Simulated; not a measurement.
# Calculations on B₂NH₅O

Part 1: Relaxation

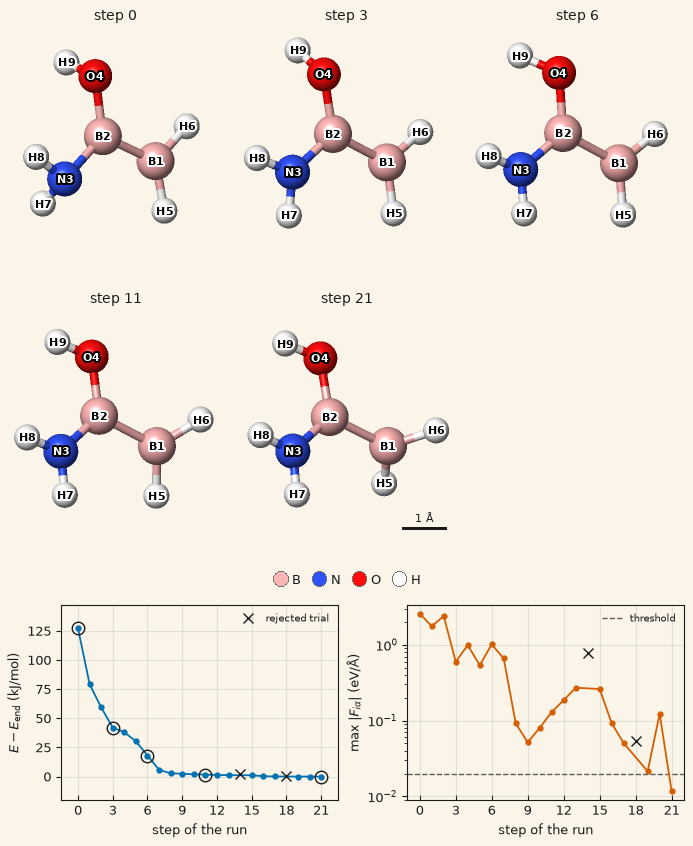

Frames of a relaxation of B2NH5O, marked on the history of the run. Style: ball-and-stick. Shown at a tilt.

The run was meant to prepare an end point of a later path (hydrogen shift) calculation, from a guessed geometry; whether the relaxed structure still is that end point isn't judged here.

Level of theory: RKS B3LYP/def2-mTZVP.

The input:
```yaml
crystal:
  periodic: [false, false, false]
  atoms:
    - { symbol: B, position_ang: [0.2701, 1.3145, -0.6135] }
    - { symbol: B, position_ang: [0.0111, -0.0071, 0.2959] }
    - { symbol: "N", position_ang: [0.7525, -1.2725, -0.0539] }
    - { symbol: O, position_ang: [-0.8024, 0.0417, 1.4511] }
    - { symbol: H, position_ang: [0.9543, 1.3336, -1.5708] }
    - { symbol: H, position_ang: [-0.3642, 2.3649, -0.3574] }
    - { symbol: H, position_ang: [0.4671, -1.6034, -0.9648] }
    - { symbol: H, position_ang: [0.5549, -1.9855, 0.6521] }
    - { symbol: H, position_ang: [-1.7548, -0.2325, 1.1442] }
basis:
  gaussian: { orbitals: def2-mTZVP }
hamiltonian:
  xc: b3lyp
relax:
  f_tol: 0.02
  max_steps: 50
```

Run as
```bash
dft run input.yaml --threads 2 --pin off --max-ram 3072MiB --backend cpu --events-out ev --progress --plain --runs-dir out
```

What happens along the run?

H6 moves most after the best rigid fit: 1.02 Å. Largest moves by element: H 1.02 Å, O 0.61 Å, N 0.29 Å, B 0.25 Å. Some distances before and after: B2–N3 1.508 → 1.415 Å, B1–B2 1.625 → 1.698 Å, O4–H9 1.038 → 0.968 Å, B1–H6 1.254 → 1.194 Å. Bond angles that change, for instance: B2–N3–H8 109.3° → 124.5°, B2–N3–H7 110.2° → 123.1°, B2–O4–H9 106.1° → 115.2°. Among other motions, groups turn about B2–O4 by about 85°, B1–B2 by about 65°. After 19 accepted moves (21 points after the start) the energy has fallen by 127.1 kJ/mol. The largest force component goes from 2.6 to 0.012 eV/Å. The line search rejected the trial steps at points 14, 18 of the run, counted from 0. From step 0 to 3: H7 moves most (0.58 Å), energy −85.1 kJ/mol. From step 3 to 6: H9 moves most (0.36 Å), energy −24.0 kJ/mol. From step 6 to 11: H6 moves most (0.36 Å), energy −16.4 kJ/mol. From step 11 to 21: H5 moves most (0.55 Å), energy −1.70 kJ/mol.

```csv
step,"E − E(0), kJ/mol","largest force component, eV/Å",note
0,0.00,2.5827,
1,-47.86,1.7648,
2,-67.81,2.3985,
3,-85.08,0.5986,
4,-89.14,0.9927,
5,-96.87,0.5376,
6,-109.04,1.0157,
7,-121.37,0.6612,
8,-124.27,0.0923,
9,-124.64,0.0516,
10,-125.17,0.0804,
11,-125.44,0.1299,
12,-125.69,0.1862,
13,-125.87,0.2721,
14,-125.07,0.7847,rejected
15,-125.98,0.2612,
16,-126.78,0.0927,
17,-127.01,0.0504,
18,-126.89,0.0537,rejected
19,-127.09,0.0215,
20,-127.09,0.1232,
21,-127.14,0.0116,
```

Part 2: Relaxation

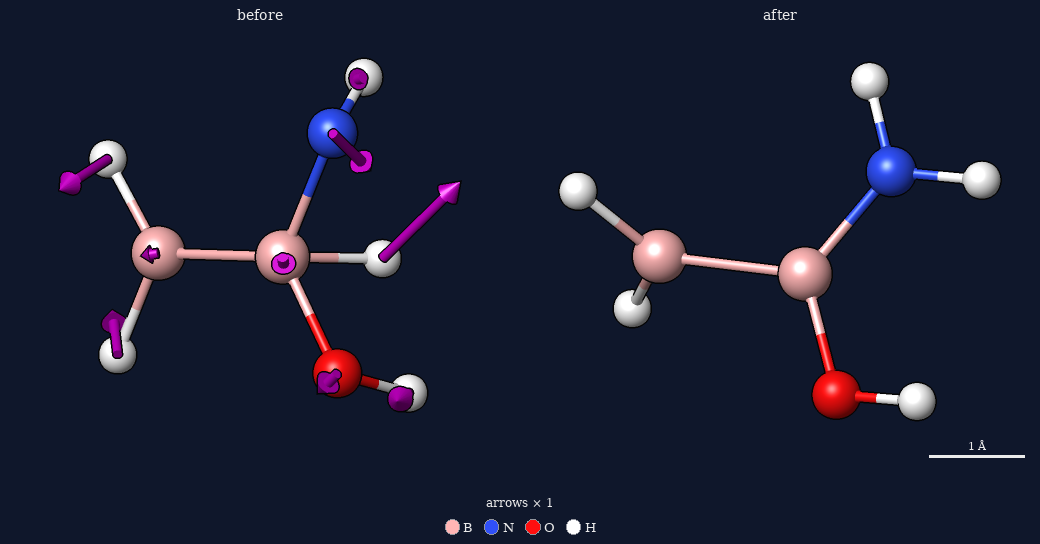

The structure of B2NH5O before (left) and after (right) a relaxation, at one scale. The purple arrows give the displacements, at their true length.

A ball-and-stick model, seen at a tilt.

The run was meant to prepare an end point of a later path (hydrogen shift) calculation, from a guessed geometry; whether the relaxed structure still is that end point isn't judged here.

Computed with RKS B3LYP/def2-mTZVP.

The input:
```yaml
crystal:
  periodic: [false, false, false]
  atoms:
    - { symbol: B, position_ang: [0.2701, 1.3145, -0.6135] }
    - { symbol: B, position_ang: [0.0111, -0.0071, 0.2959] }
    - { symbol: "N", position_ang: [0.7525, -1.2725, -0.0539] }
    - { symbol: O, position_ang: [-0.8024, 0.0417, 1.4511] }
    - { symbol: H, position_ang: [0.9543, 1.3336, -1.5708] }
    - { symbol: H, position_ang: [-0.3642, 2.3649, -0.3574] }
    - { symbol: H, position_ang: [0.4671, -1.6034, -0.9648] }
    - { symbol: H, position_ang: [-0.91554, -0.67052, 0.0311] }
    - { symbol: H, position_ang: [-1.7548, -0.2325, 1.1442] }
basis:
  gaussian: { orbitals: def2-mTZVP }
hamiltonian:
  xc: b3lyp
relax:
  f_tol: 0.02
  max_steps: 50
```

Launched with:
```bash
dft run input.yaml --threads 2 --pin off --max-ram 3072MiB --backend cpu --events-out ev --progress --plain --runs-dir out
```

Question: What changed between the two?

Answer: After 14 accepted moves (15 points after the start) the energy has fallen by 641.1 kJ/mol. The largest force component goes from 3.6 to 0.011 eV/Å. The line search rejected the trial step at point 11 of the run, counted from 0. The atom that moves furthest after the best rigid fit is H8 (1.34 Å). Largest moves by element: H 1.34 Å, N 0.94 Å, O 0.43 Å, B 0.37 Å. Some distances before and after: B2–H8 1.170 → 2.154 Å, N3–H8 1.775 → 1.012 Å, B2–N3 1.508 → 1.415 Å, B1–B2 1.625 → 1.699 Å. New bonds form, among them: N3–H8 (1.78 → 1.01 Å). Bonds break, among them: B2–H8 (1.17 → 2.15 Å). Bond angles that change, for instance: B2–N3–H7 110.2° → 123.3°, B2–O4–H9 106.1° → 115.2°, B1–B2–O4 121.4° → 116.6°. Among other motions, groups turn about B2–O4 by about 95°, B2–N3 by about 65°, B1–B2 by about 65°.

Part 3: Path

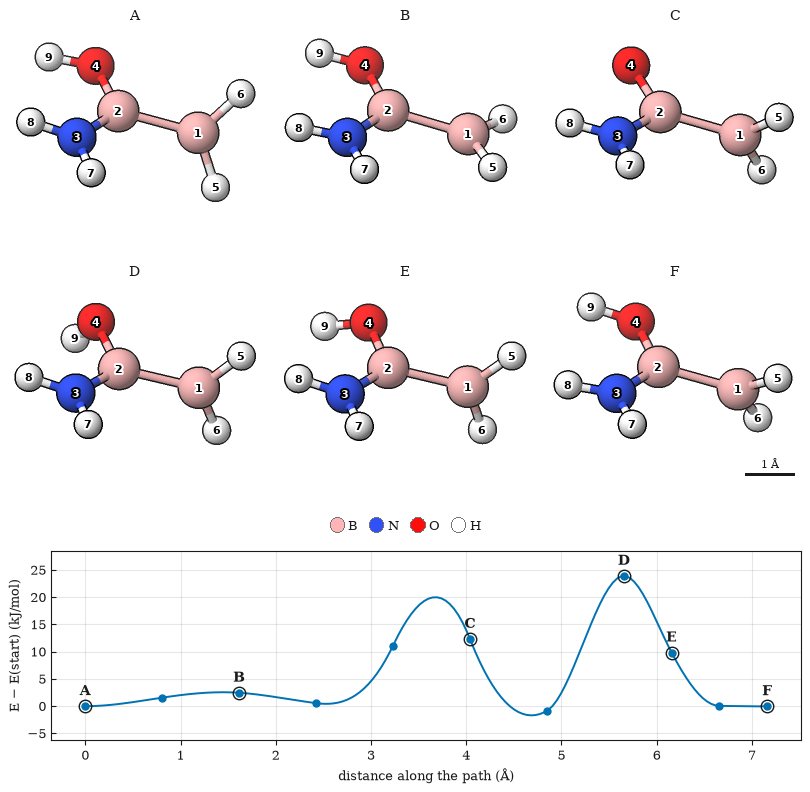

A nudged-elastic-band calculation for B2NH5O. Images are numbered from 0 (start) to 10 (end). Frames A to F are images 0, 2, 5, 7, 8, 10. The picture is a ball-and-stick view, seen from a free direction.

These are results of an electronic-structure code, RKS B3LYP/def2-mTZVP, not measurements. Run with 9 movable images; climbing image; force threshold 0.05 eV/Å; iteration limit 60; starting path through a guess of the saddle point.

Describe the mechanism and the energy profile.

Relative to the start the highest point is image 7 at +23.9 kJ/mol and the end lies at 0.0 kJ/mol, but the profile dips to −0.9 kJ/mol at image 6 on the way, so the process runs in steps. The path has more than one stage, and so few images may leave a stage unresolved. No bond forms or breaks between the ends. Among the angles between lasting bonds that change up to the highest image: B1–B2–N3 121.6° → 127.5°, N3–B2–O4 121.5° → 118.4°. The band converged in 51 iterations. The largest component of the band force went from 12 to 0.013 eV/Å. The climbing image converged on the top of the path. Its vibrational analysis gives one imaginary mode (488i cm⁻¹), as a transition state must have.

The run took 7.4 min on 2 threads of Intel(R) Xeon(R) 6975P-C (Granite Rapids) (shared host), peak memory 0.23 GiB.
